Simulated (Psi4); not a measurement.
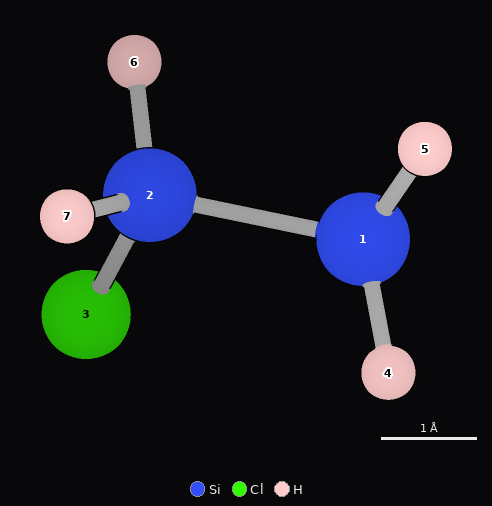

**Figure 1.** The structure as given in the input (ball-and-stick view, seen at a tilt; atoms are numbered from 1 in the order of the input).

## Run report: Si2H4Cl, molecular dynamics (part 1 of 2)

System: Si2H4Cl, multiplicity 2.
Method: CAM-B3LYP/6-31G*, UKS (Psi4 1.11).

The geometry comes from this level: PBE0-D4/def2-TZVP.

**The input (run.py)**
```python
import numpy as np
from ase.calculators.psi4 import Psi4
from ase.io import read
from ase import units
from ase.md.velocitydistribution import MaxwellBoltzmannDistribution, Stationary
from ase.md.verlet import VelocityVerlet

mol = read('clh4si2.xyz')
calc = Psi4(atoms=mol, method='cam-b3lyp', basis='6-31G*', memory='1600MB', num_threads=1, charge=0, multiplicity=2, label='psi4-calc', reference='uks')
mol.calc = calc

MaxwellBoltzmannDistribution(mol, temperature_K=100.0, rng=np.random.default_rng(467))
Stationary(mol)
dyn = VelocityVerlet(mol, 0.25 * units.fs)
def show():
    ep, ek = mol.get_potential_energy(), mol.get_kinetic_energy()
    print(f'step {dyn.nsteps:3d}  Epot {ep:14.6f}  Ekin {ek:9.6f}  Etot {ep + ek:14.6f} eV  T {mol.get_temperature():7.1f} K')
dyn.attach(show)
dyn.run(15)
```

**File clh4si2.xyz**
```
7
ClH4Si2
Si    -1.304600     0.197100    -0.490100
Si     0.776300    -0.077600     0.507200
Cl     0.893700    -2.004700     1.231800
H     -1.568700    -0.750400    -1.605500
H     -1.580900     1.597700    -0.913100
H      0.925300     0.861100     1.647000
H      1.920200     0.108800    -0.423000
```

Hardware: 1 thread of Intel Xeon (Sapphire Rapids), 16 GiB of memory available, shared host.

Launched with:
```bash
python run.py
```

**What the program printed**
```
gradient() will perform analytic gradient computation.

   => Loading Basis Set <=

    Name: 6-31G*
    Role: ORBITAL
    Keyword: BASIS

         ---------------------------------------------------------
                                   SCF
                              UKS Reference
                        1 Threads,   1525 MiB Core
         ---------------------------------------------------------

  ==> Geometry <==

    Molecular point group: c1
    Full point group: C1

    Geometry (in Angstrom), charge = 0, multiplicity = 2:

       Center              X                  Y                   Z               Mass
    ------------   -----------------  -----------------  -----------------  -----------------
         SI          -1.475662281091     0.884953642580    -0.935175219274    27.976926534650
         SI           0.604566023061     0.612938452254     0.056396374516    27.976926534650
         CL           0.723380324372    -1.328249018530     0.791917716612    34.968852682000
         H           -1.699734207896    -0.114390864566    -2.067047355709     1.007825032230
         H           -1.700364097732     2.287604299349    -1.372785967377     1.007825032230
         H            0.690201406174     1.559909121095     1.188835497400     1.007825032230
         H            1.791896303213     0.772547589988    -0.831801955125     1.007825032230

  Running in c1 symmetry.

  Rotational constants: A =      0.37975  B =      0.07797  C =      0.06692 [cm^-1]
  Rotational constants: A =  11384.58995  B =   2337.34965  C =   2006.24429 [MHz]
  Nuclear repulsion =  181.015257172061325

  Charge       = 0
  Multiplicity = 2
  Electrons    = 49
  Nalpha       = 25
  Nbeta        = 24

  ==> Algorithm <==

  SCF Algorithm Type is DF.
  DIIS enabled.
  MOM disabled.
  Fractional occupation disabled.
  Guess Type is SAD.
  Energy threshold   = 1.00e-08
  Density threshold  = 1.00e-08
  Integral threshold = 1.00e-12

  ==> Primary Basis <==

  Basis Set: 6-31G*
    Blend: 6-31G*
    Number of shells: 32
    Number of basis functions: 65
    Number of Cartesian functions: 65
    Spherical Harmonics?: false
    Max angular momentum: 2

  ==> DFT Potential <==

   => LibXC <=

    Version 7.1.2

   => Composite Functional: CAM-B3LYP <=

    CAM-B3LYP Hyb-GGA Exchange-Correlation Functional

    Deriv               =              1
    GGA                 =           TRUE
    Meta                =          FALSE

    Exchange Hybrid     =           TRUE
    MP2 Hybrid          =          FALSE

   => Exchange Functionals <=

    0.3500         Becke 88 [omega = 0.3300]
    0.4600   Short-range recipe for B88 functional - erf [omega = 0.3300]

   => Exact (HF) Exchange <=

    0.4600            HF,LR [omega = 0.3300]
    0.1900               HF

   => Correlation Functionals <=

    0.1900   Vosko, Wilk & Nusair (VWN5)
    0.8100   Lee, Yang & Parr

   => LibXC Density Thresholds  <==

    XC_HYB_GGA_XC_CAM_B3LYP:  1.00E-14

   => Molecular Quadrature <=

    Radial Scheme          =       TREUTLER
    Pruning Scheme         =           NONE
    Nuclear Scheme         =       TREUTLER

    Blocking Scheme        =         OCTREE
    BS radius alpha        =              1
    Pruning alpha          =              1
    Radial Points          =             75
    Spherical Points       =            302
    Total Points           =         150779
    Total Blocks           =           1183
    Max Points             =            256
    Max Functions          =             63
    Weights Tolerance      =       1.00E-15

   => Loading Basis Set <=

    Name: (6-31G* AUX)
    Role: JKFIT
    Keyword: DF_BASIS_SCF

  ==> Integral Setup <==

  DFHelper Memory: AOs need 0.048 GiB; user supplied 0.897 GiB.
  SCF_SUBTYPE=INCORE selected. In-core MEM_DF algorithm will be used.
  Using in-core AOs.

  ==> MemDFJK: Density-Fitted J/K Matrices <==

    J tasked:                   Yes
    K tasked:                   Yes
    wK tasked:                  Yes
    Omega:                3.300E-01
    Memory [MiB]:               918
    Algorithm:                 Core
    Schwarz Cutoff:           1E-12
    Mask sparsity (%):       2.0355
    Fitting Condition:        1E-10

   => Auxiliary Basis Set <=

  Basis Set: (6-31G* AUX)
    Blend: CC-PVDZ-JKFIT
    Number of shells: 144
    Number of basis functions: 490
    Number of Cartesian functions: 490
    Spherical Harmonics?: false
    Max angular momentum: 3

  Cached 100.0% of DFT collocation blocks in 0.221 [GiB].

  Minimum eigenvalue in the overlap matrix is 6.3725597523E-03.
  Reciprocal condition number of the overlap matrix is 1.1366675569E-03.
    Using symmetric orthogonalization.

  ==> Pre-Iterations <==

  SCF Guess: Superposition of Atomic Densities via on-the-fly atomic UHF (no occupation information).

   -------------------------
    Irrep   Nso     Nmo
   -------------------------
     A         65      65
   -------------------------
    Total      65      65
   -------------------------

  ==> Iterations <==

                           Total Energy        Delta E     RMS |[F,P]|

   @DF-UKS iter SAD: -1041.04935978111757   -1.04105e+03   0.00000e+00
   @DF-UKS iter   1: -1041.51313239715182   -4.63773e-01   3.02432e-03 DIIS/ADIIS
   @DF-UKS iter   2: -1041.53504622403557   -2.19138e-02   1.64412e-03 DIIS/ADIIS
   @DF-UKS iter   3: -1041.54142476327343   -6.37854e-03   2.49674e-04 DIIS/ADIIS
   @DF-UKS iter   4: -1041.54167034079592   -2.45578e-04   9.02195e-05 DIIS
   @DF-UKS iter   5: -1041.54171207044260   -4.17296e-05   2.38188e-05 DIIS
   @DF-UKS iter   6: -1041.54171547473698   -3.40429e-06   7.82857e-06 DIIS
   @DF-UKS iter   7: -1041.54171609385617   -6.19119e-07   2.35658e-06 DIIS
   @DF-UKS iter   8: -1041.54171615868677   -6.48306e-08   7.65855e-07 DIIS
   @DF-UKS iter   9: -1041.54171616437270   -5.68593e-09   2.60522e-07 DIIS
   @DF-UKS iter  10: -1041.54171616508165   -7.08951e-10   8.42098e-08 DIIS
   @DF-UKS iter  11: -1041.54171616516692   -8.52651e-11   2.28414e-08 DIIS
   @DF-UKS iter  12: -1041.54171616517488   -7.95808e-12   6.95842e-09 DIIS
  Energy and wave function converged.

  ==> Post-Iterations <==

   Electrons on quadrature grid:
      Nalpha   =   24.9999942577 ; deviation = -5.742e-06
      Nbeta    =   23.9999983536 ; deviation = -1.646e-06
      Ntotal   =   48.9999926113 ; deviation = -7.389e-06

   @Spin Contamination Metric:   2.354265647E-03
   @S^2 Expected:                7.500000000E-01
   @S^2 Observed:                7.523542656E-01
   @S   Expected:                5.000000000E-01
   @S   Observed:                5.000000000E-01

    Orbital Energies [Eh]
    ---------------------

    Alpha Occupied:

       1A   -101.605318     2A    -66.246413     3A    -66.218154
       4A     -9.524998     5A     -7.287485     6A     -7.281045
       7A     -7.280952     8A     -5.397561     9A     -5.373352
      10A     -3.758564    11A     -3.755134    12A     -3.754788
      13A     -3.735963    14A     -3.730167    15A     -3.730094
      16A     -0.905102    17A     -0.653813    18A     -0.582382
      19A     -0.458827    20A     -0.454762    21A     -0.428754
      22A     -0.414682    23A     -0.375801    24A     -0.355756
      25A     -0.283874

    Alpha Virtual:

      26A      0.023218    27A      0.054785    28A      0.075221
      29A      0.116625    30A      0.128925    31A      0.151306
      32A      0.203252    33A      0.244660    34A      0.256586
      35A      0.264545    36A      0.280747    37A      0.290075
      38A      0.303487    39A      0.413054    40A      0.471990
      41A      0.511006    42A      0.532731    43A      0.572172
      44A      0.584346    45A      0.648790    46A      0.653135
      47A      0.704661    48A      0.722594    49A      0.727739
      50A      0.738695    51A      0.747884    52A      0.765591
      53A      0.920291    54A      0.944211    55A      0.953088
      56A      1.016198    57A      1.028599    58A      1.071424
      59A      1.186943    60A      1.191727    61A      1.225045
      62A      1.357725    63A      2.882403    64A      2.996426
      65A      4.337936

    Beta Occupied:

       1A   -101.605335     2A    -66.246332     3A    -66.214919
       4A     -9.525014     5A     -7.287531     6A     -7.281058
       7A     -7.280967     8A     -5.397447     9A     -5.369296
      10A     -3.758380    11A     -3.754885    12A     -3.754806
      13A     -3.727743    14A     -3.727720    15A     -3.725734
      16A     -0.905127    17A     -0.641326    18A     -0.567738
      19A     -0.457722    20A     -0.450754    21A     -0.424407
      22A     -0.411764    23A     -0.374752    24A     -0.350398

    Beta Virtual:

      25A     -0.075808    26A      0.026939    27A      0.064273
      28A      0.090372    29A      0.121292    30A      0.137878
      31A      0.158153    32A      0.207188    33A      0.254350
      34A      0.258890    35A      0.268386    36A      0.284319
      37A      0.299327    38A      0.320852    39A      0.417564
      40A      0.473907    41A      0.516402    42A      0.541892
      43A      0.578275    44A      0.589516    45A      0.652841
      46A      0.660334    47A      0.722681    48A      0.730436
      49A      0.736796    50A      0.755009    51A      0.767563
      52A      0.771363    53A      0.928800    54A      0.944238
      55A      0.953485    56A      1.016543    57A      1.028931
      58A      1.075989    59A      1.193134    60A      1.197795
      61A      1.226919    62A      1.358201    63A      2.888244
      64A      3.003391    65A      4.337895

    Final Occupation by Irrep:
              A
    DOCC [    24 ]
    SOCC [     1 ]
    NA   [    25 ]
    NB   [    24 ]

  @DF-UKS Final Energy: -1041.54171616517488

   => Energetics <=

    Nuclear Repulsion Energy =            181.0152571720613253
    One-Electron Energy =               -1800.6726091664527303
    Two-Electron Energy =                 632.5277972037681593
    DFT Exchange-Correlation Energy =     -54.4121613745516157
    Empirical Dispersion Energy =           0.0000000000000000
    VV10 Nonlocal Energy =                  0.0000000000000000
    Total Energy =                      -1041.5417161651748756

  UHF NO Occupations:
  HONO-2 :   23  A 1.9998852
  HONO-1 :   24  A 1.9990612
  HONO-0 :   25  A 1.0000000
  LUNO+0 :   26  A 0.0009388
  LUNO+1 :   27  A 0.0001148
  LUNO+2 :   28  A 0.0000674
  LUNO+3 :   29  A 0.0000520

Computation Completed

Properties will be evaluated at   0.000000,   0.000000,   0.000000 [a0]

Properties computed using the SCF density matrix

 Multipole Moments:

 ------------------------------------------------------------------------------------
     Multipole            Electronic (a.u.)      Nuclear  (a.u.)        Total (a.u.)
 ------------------------------------------------------------------------------------

 L = 1.  Multiply by 2.5417464519 to convert [e a0] to [Debye]
 Dipole X            :          1.3950586           -1.5417948           -0.1467362
 Dipole Y            :         -4.7630154            5.4725073            0.7094919
 Dipole Z            :          3.3192259           -3.6341369           -0.3149110
 Magnitude           :                                                    0.7899868

 ------------------------------------------------------------------------------------

	total time  =          7 seconds =       0.12 minutes

         ------------------------------------------------------------
                                   SCF GRAD
         ------------------------------------------------------------

  ==> Geometry <==

    Molecular point group: c1
    Full point group: C1

    Geometry (in Angstrom), charge = 0, multiplicity = 2:
```

The Psi4 run behind this (7 atoms in its input) took 2.4 min (wall time) on one thread of Intel Xeon Platinum 8488C (Sapphire Rapids). The machine was shared, so the time is rough.
